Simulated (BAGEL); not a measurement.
# One shape, several levels: C2H3O− (SMILES C=C[O-])

Wanted: a comparison of 4 runs (B3LYP/6-31G*, B3LYP/aug-cc-pVDZ, PBE0/aug-cc-pVDZ, RI-MP2/aug-cc-pVDZ) of C2H3O−. 

Program for the calculation: BAGEL 1.2.2.

1 further run of the same task is left out (set aside as unsound or not needed).

### 1 The system as given

The species is C2H3O− (6 atoms), meant as a singlet with charge -1. SMILES: `C=C[O-]`. Geometry: relaxed at GFN2-xTB.

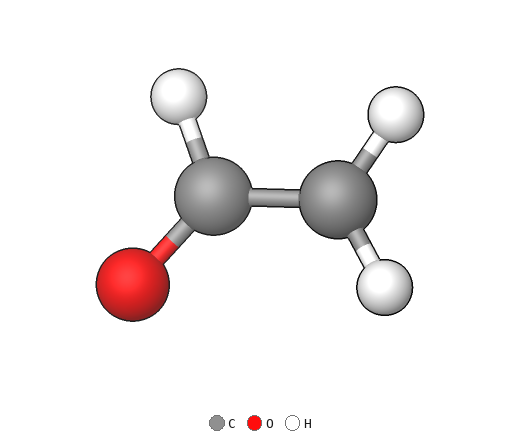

The structure, seen from a chosen angle (carbon grey, oxygen red, hydrogen white).

### 2 A single-point energy at B3LYP/6-31G(d) (density fitting with qzvpp-jkfit, spherical functions) (run 1)

The input, calc.json:

```json
{ "bagel": [

{
  "title": "molecule",
  "basis": "6-31gs.json",
  "df_basis": "qzvpp-jkfit",
  "angstrom": true,
  "geometry": [
    { "atom": "C", "xyz": [   -0.534120,    0.056350,   -0.445510 ] },
    { "atom": "C", "xyz": [    0.499990,   -0.080720,    0.416820 ] },
    { "atom": "O", "xyz": [    1.050900,   -1.124460,    0.866290 ] },
    { "atom": "H", "xyz": [   -1.038040,   -0.799450,   -0.874810 ] },
    { "atom": "H", "xyz": [   -0.899760,    1.032480,   -0.741110 ] },
    { "atom": "H", "xyz": [    0.921030,    0.915800,    0.778320 ] }
  ]
},
{
  "title": "ks",
  "xc_func": "b3lyp",
  "charge": -1
},
{
  "title": "print",
  "file": "orbitals.molden",
  "orbitals": true
}

]}
```

The basis set 6-31G* is read from a file made from the Basis Set Exchange's data (not shown).

Launch:

```
BAGEL_NUM_THREADS=1 BAGEL calc.json > calc.out
```

Log:

```text
* using 1 threads per process

  ===============================================================
  ===============================================================

  *** Geometry ***

  { "atom" : "C", "xyz" : [     -1.009341,      0.106486,     -0.841892 ] },
  { "atom" : "C", "xyz" : [      0.944844,     -0.152539,      0.787676 ] },
  { "atom" : "O", "xyz" : [      1.985913,     -2.124921,      1.637051 ] },
  { "atom" : "H", "xyz" : [     -1.961611,     -1.510742,     -1.653151 ] },
  { "atom" : "H", "xyz" : [     -1.700300,      1.951104,     -1.400495 ] },
  { "atom" : "H", "xyz" : [      1.740494,      1.730611,      1.470812 ] },

  Number of auxiliary basis functions:      281

  Since a DF basis is specified, we compute 2- and 3-index integrals:
    o Being stored without compression. Storage requirement is 0.005 GB

  Number of basis functions:       48
  Number of electrons      :       23

    * METHOD: MOLECULE                             0.06

  *** Kohn-Sham DFT ***

    * Removing 9444 points whose weight is below 1.00e-10
    * Grid points: 79992

  === Nuclear Repulsion ===
    63.6152316203

       - DIIS with orbital gradients will be used.

  === KS iteration (b3lyp / 6-31gs.json) ===
      0       -129.35898840          0.17738309           0.12
      1       -114.96281154          0.21827851           0.10
      2       -123.20469145          0.27680670           0.09
      3       -140.42289207          0.18455857           0.09
      4       -149.04050306          0.14495636           0.09
      5       -151.35033312          0.09961649           0.09
      6       -151.84682883          0.08240232           0.09
      7       -149.52511620          0.12198576           0.09
      8       -153.07940868          0.02490590           0.09
      9       -153.18290038          0.01128503           0.09
     10       -153.20177545          0.00261901           0.09
     11       -153.20264132          0.00085273           0.09
     12       -153.20278769          0.00019672           0.09
     13       -153.20279514          0.00004789           0.09
     14       -153.20279559          0.00000717           0.09
     15       -153.20279560          0.00000246           0.09
     16       -153.20279560          0.00000099           0.09
     17       -153.20279560          0.00000032           0.09
     18       -153.20279560          0.00000029           0.09
     19       -153.20279560          0.00000003           0.09
     20       -153.20279560          0.00000001           0.09
     21       -153.20279560          0.00000000           0.09
    * SCF iteration converged.

    * Permanent dipole moment:
           (    0.214597,    -0.417052,     0.174907) a.u.

    * METHOD: KS                                   2.23

    * METHOD: PRINT                                0.01

  ===============================================================
```

Run time: 2.4 s. Hardware: 1 thread of Arm Neoverse V1, shared host; peak memory 0.2 GiB.

### 3 The energy at B3LYP/aug-cc-pVDZ (density fitting with qzvpp-jkfit) (run 2)

The input, job.json:

```json
{ "bagel": [

{
  "title": "molecule",
  "basis": "aug-cc-pvdz.json",
  "df_basis": "qzvpp-jkfit",
  "angstrom": "true",
  "geometry": [
    { "atom": "C", "xyz": [   -0.534120,    0.056350,   -0.445510 ] },
    { "atom": "C", "xyz": [    0.499990,   -0.080720,    0.416820 ] },
    { "atom": "O", "xyz": [    1.050900,   -1.124460,    0.866290 ] },
    { "atom": "H", "xyz": [   -1.038040,   -0.799450,   -0.874810 ] },
    { "atom": "H", "xyz": [   -0.899760,    1.032480,   -0.741110 ] },
    { "atom": "H", "xyz": [    0.921030,    0.915800,    0.778320 ] }
  ]
},
{
  "title": "ks",
  "xc_func": "b3lyp",
  "charge": -1
},
{
  "title": "print",
  "file": "orbitals.molden",
  "orbitals": "true"
}

]}
```

The basis set aug-cc-pVDZ is read from a file made from the Basis Set Exchange's data (not shown).

Launch:

```
BAGEL_NUM_THREADS=1 BAGEL job.json > job.out
```

Log:

```text
* using 1 threads per process

  ===============================================================
  ===============================================================

  *** Geometry ***

  { "atom" : "C", "xyz" : [     -1.009341,      0.106486,     -0.841892 ] },
  { "atom" : "C", "xyz" : [      0.944844,     -0.152539,      0.787676 ] },
  { "atom" : "O", "xyz" : [      1.985913,     -2.124921,      1.637051 ] },
  { "atom" : "H", "xyz" : [     -1.961611,     -1.510742,     -1.653151 ] },
  { "atom" : "H", "xyz" : [     -1.700300,      1.951104,     -1.400495 ] },
  { "atom" : "H", "xyz" : [      1.740494,      1.730611,      1.470812 ] },

  Number of auxiliary basis functions:      281

  Since a DF basis is specified, we compute 2- and 3-index integrals:
    o Being stored without compression. Storage requirement is 0.021 GB

  Number of basis functions:       96
  Number of electrons      :       23

    * METHOD: MOLECULE                             0.09

  *** Kohn-Sham DFT ***

    * Removing 9444 points whose weight is below 1.00e-10
    * Grid points: 79992

  === Nuclear Repulsion ===
    63.6152316203

       - DIIS with orbital gradients will be used.

  === KS iteration (b3lyp / aug-cc-pvdz.json) ===
      0       -127.65683784          0.09586856           0.23
      1       -114.94656401          0.14626080           0.22
      2       -123.67118888          0.14605227           0.21
      3       -151.77303939          0.06297735           0.21
      4       -153.06968957          0.02280783           0.22
      5       -153.14293216          0.01667458           0.22
      6       -153.15015038          0.01742322           0.22
      7       -153.24223117          0.00766049           0.22
      8       -153.25848192          0.00262066           0.22
      9       -153.26156473          0.00046272           0.21
     10       -153.26163591          0.00010366           0.22
     11       -153.26164037          0.00001541           0.22
     12       -153.26164046          0.00000660           0.22
     13       -153.26164047          0.00000156           0.22
     14       -153.26164047          0.00000043           0.22
     15       -153.26164047          0.00000028           0.22
     16       -153.26164047          0.00000007           0.21
     17       -153.26164047          0.00000002           0.21
     18       -153.26164047          0.00000000           0.21
    * SCF iteration converged.

    * Permanent dipole moment:
           (    0.209157,    -0.488043,     0.169740) a.u.

    * METHOD: KS                                   4.53

    * METHOD: PRINT                                0.02

  ===============================================================
```

Wall time 4.8 s (1 thread of Arm Neoverse V1, shared host); peak memory 0.35 GiB.

### 4 A single-point energy at PBE0/aug-cc-pVDZ (density fitting with qzvpp-jkfit) (run 3)

The input, input.json:

```json
{ "bagel": [

{
  "title": "molecule",
  "basis": "aug-cc-pvdz.json",
  "df_basis": "qzvpp-jkfit",
  "angstrom": "true",
  "geometry": [
    { "atom": "C", "xyz": [      -0.534120,       0.056350,      -0.445510 ] },
    { "atom": "C", "xyz": [       0.499990,      -0.080720,       0.416820 ] },
    { "atom": "O", "xyz": [       1.050900,      -1.124460,       0.866290 ] },
    { "atom": "H", "xyz": [      -1.038040,      -0.799450,      -0.874810 ] },
    { "atom": "H", "xyz": [      -0.899760,       1.032480,      -0.741110 ] },
    { "atom": "H", "xyz": [       0.921030,       0.915800,       0.778320 ] }
  ]
},

{ "title": "ks", "xc_func": "pbe0", "charge": -1 },

{ "title": "print", "file": "orbitals.molden", "orbitals": "true" }

]}
```

The basis set aug-cc-pVDZ is read from a file made from the Basis Set Exchange's data (not shown).

Launch:

```
BAGEL_NUM_THREADS=1 BAGEL input.json > input.out
```

Log:

```text
* using 1 threads per process

  ===============================================================
  ===============================================================

  *** Geometry ***

  { "atom" : "C", "xyz" : [     -1.009341,      0.106486,     -0.841892 ] },
  { "atom" : "C", "xyz" : [      0.944844,     -0.152539,      0.787676 ] },
  { "atom" : "O", "xyz" : [      1.985913,     -2.124921,      1.637051 ] },
  { "atom" : "H", "xyz" : [     -1.961611,     -1.510742,     -1.653151 ] },
  { "atom" : "H", "xyz" : [     -1.700300,      1.951104,     -1.400495 ] },
  { "atom" : "H", "xyz" : [      1.740494,      1.730611,      1.470812 ] },

  Number of auxiliary basis functions:      281

  Since a DF basis is specified, we compute 2- and 3-index integrals:
    o Being stored without compression. Storage requirement is 0.021 GB

  Number of basis functions:       96
  Number of electrons      :       23

    * METHOD: MOLECULE                             0.09

  *** Kohn-Sham DFT ***

    * Removing 9444 points whose weight is below 1.00e-10
    * Grid points: 79992

  === Nuclear Repulsion ===
    63.6152316203

       - DIIS with orbital gradients will be used.

  === KS iteration (pbe0 / aug-cc-pvdz.json) ===
      0       -127.48508884          0.09540250           0.22
      1       -115.07977647          0.14315116           0.21
      2       -124.23711066          0.14215007           0.21
      3       -151.69795145          0.06057130           0.21
      4       -152.85845272          0.02449344           0.21
      5       -152.95716163          0.01675249           0.21
      6       -152.93967326          0.01912128           0.21
      7       -153.05604582          0.00815801           0.21
      8       -153.07257827          0.00364756           0.21
      9       -153.07846174          0.00049830           0.21
     10       -153.07854350          0.00009227           0.21
     11       -153.07854716          0.00001795           0.21
     12       -153.07854728          0.00000906           0.21
     13       -153.07854731          0.00000271           0.21
     14       -153.07854731          0.00000104           0.21
     15       -153.07854731          0.00000036           0.20
     16       -153.07854731          0.00000005           0.21
     17       -153.07854731          0.00000001           0.21
     18       -153.07854731          0.00000000           0.21
    * SCF iteration converged.

    * Permanent dipole moment:
           (    0.217432,    -0.496766,     0.176568) a.u.

    * METHOD: KS                                   4.41

    * METHOD: PRINT                                0.02

  ===============================================================
```

It took 4.8 s on 1 thread of Arm Neoverse V1, shared host; peak memory 0.35 GiB.

### 5 A single-point energy at RI-MP2/aug-cc-pVDZ (density fitting with qzvpp-jkfit) (run 4)

The input, job.json:

```json
{ "bagel": [

{
  "title": "molecule",
  "basis": "aug-cc-pvdz.json",
  "df_basis": "qzvpp-jkfit",
  "angstrom": true,
  "geometry": [
    { "atom": "C", "xyz": [      -0.534120,       0.056350,      -0.445510 ] },
    { "atom": "C", "xyz": [       0.499990,      -0.080720,       0.416820 ] },
    { "atom": "O", "xyz": [       1.050900,      -1.124460,       0.866290 ] },
    { "atom": "H", "xyz": [      -1.038040,      -0.799450,      -0.874810 ] },
    { "atom": "H", "xyz": [      -0.899760,       1.032480,      -0.741110 ] },
    { "atom": "H", "xyz": [       0.921030,       0.915800,       0.778320 ] }
  ]
},

{
  "title": "hf",
  "charge": -1
},

{
  "title": "mp2",
  "charge": -1,
  "ncore": 3
}

]}
```

The basis set aug-cc-pVDZ is read from a file made from the Basis Set Exchange's data (not shown).

Launch:

```
BAGEL_NUM_THREADS=1 BAGEL job.json > job.out
```

Log:

```text
* using 1 threads per process

  ===============================================================
  ===============================================================

  *** Geometry ***

  { "atom" : "C", "xyz" : [     -1.009341,      0.106486,     -0.841892 ] },
  { "atom" : "C", "xyz" : [      0.944844,     -0.152539,      0.787676 ] },
  { "atom" : "O", "xyz" : [      1.985913,     -2.124921,      1.637051 ] },
  { "atom" : "H", "xyz" : [     -1.961611,     -1.510742,     -1.653151 ] },
  { "atom" : "H", "xyz" : [     -1.700300,      1.951104,     -1.400495 ] },
  { "atom" : "H", "xyz" : [      1.740494,      1.730611,      1.470812 ] },

  Number of auxiliary basis functions:      281

  Since a DF basis is specified, we compute 2- and 3-index integrals:
    o Being stored without compression. Storage requirement is 0.021 GB

  Number of basis functions:       96
  Number of electrons      :       23

    * METHOD: MOLECULE                             0.09

  *** RHF ***

  === Nuclear Repulsion ===
    63.6152316203

      * DIIS with orbital gradients will be used.

  === RHF iteration (aug-cc-pvdz.json) ===
      0       -152.03006262          0.02279518           0.02
      1       -152.19495750          0.01710773           0.02
      2       -152.32496517          0.00265558           0.02
      3       -152.32809228          0.00150270           0.02
      4       -152.32911440          0.00018421           0.02
      5       -152.32914500          0.00008707           0.02
      6       -152.32915231          0.00004608           0.02
      7       -152.32915450          0.00001266           0.02
      8       -152.32915471          0.00000467           0.02
      9       -152.32915473          0.00000159           0.02
     10       -152.32915473          0.00000062           0.02
     11       -152.32915473          0.00000031           0.02
     12       -152.32915473          0.00000012           0.02
     13       -152.32915473          0.00000004           0.02
     14       -152.32915473          0.00000002           0.02
     15       -152.32915473          0.00000001           0.02
    * SCF iteration converged.

    * Permanent dipole moment:
           (    0.263178,    -0.669453,     0.212993) a.u.

    * METHOD: HF                                   0.41

  *** RHF ***

  === Nuclear Repulsion ===
    63.6152316203

      * DIIS with orbital gradients will be used.

  === RHF iteration (aug-cc-pvdz.json) ===
      0       -152.32915473          0.00000000           0.02
    * SCF iteration converged.

    * Permanent dipole moment:
           (    0.263178,    -0.669452,     0.212993) a.u.

  === DF-MP2 calculation ===

    * freezing 3 orbitals
    * 3-index integral transformation done
    * assembly done

      MP2 correlation energy:   -0.4958306079      0.02

      MP2 total energy:       -152.8249853372

    * METHOD: MP2                                  0.07

  ===============================================================
```

It took 0.7 s on 1 thread of Arm Neoverse V1, shared host.

### 6 The series

| run | level | frozen core orbitals | energy (Eh) | HOMO energy (eV) | LUMO energy (eV) | HOMO–LUMO gap (eV) | wall time |
| --- | --- | --- | --- | --- | --- | --- | --- |
| 1 | B3LYP/6-31G* (density fitting with qzvpp-jkfit, spherical functions) | – | -153.202796 | 1.67 | 8.64 | 6.97 | 2.4 s |
| 2 | B3LYP/aug-cc-pVDZ (density fitting with qzvpp-jkfit) | – | -153.261640 | 0.34 | 3.33 | 3.00 | 4.8 s |
| 3 | PBE0/aug-cc-pVDZ (density fitting with qzvpp-jkfit) | – | -153.078547 | 0.19 | 3.48 | 3.29 | 4.8 s |
| 4 | RI-MP2/aug-cc-pVDZ (density fitting with qzvpp-jkfit) | 3 | -152.824985 | – | – | – | 0.7 s |

### 7 Outcome

| quantity | value |
| --- | --- |
| run 4: total energy | -152.82499 Eh |
| run 4: correlation energy (3 core orbitals frozen) | -495.8 mEh |

**Reading.** Over runs 1, 2, 3 the HOMO–LUMO gap runs from 3.00 eV (B3LYP/aug-cc-pVDZ) to 6.97 eV (B3LYP/6-31G*). The empty levels of an anion lie above zero and hang on the basis. Totals of different functionals can't be ranked against each other. In runs 1, 2, 3 the HOMO lies above zero, so the outermost electron may be held by the basis alone. All runs together took 13 s, the longest 4.8 s.
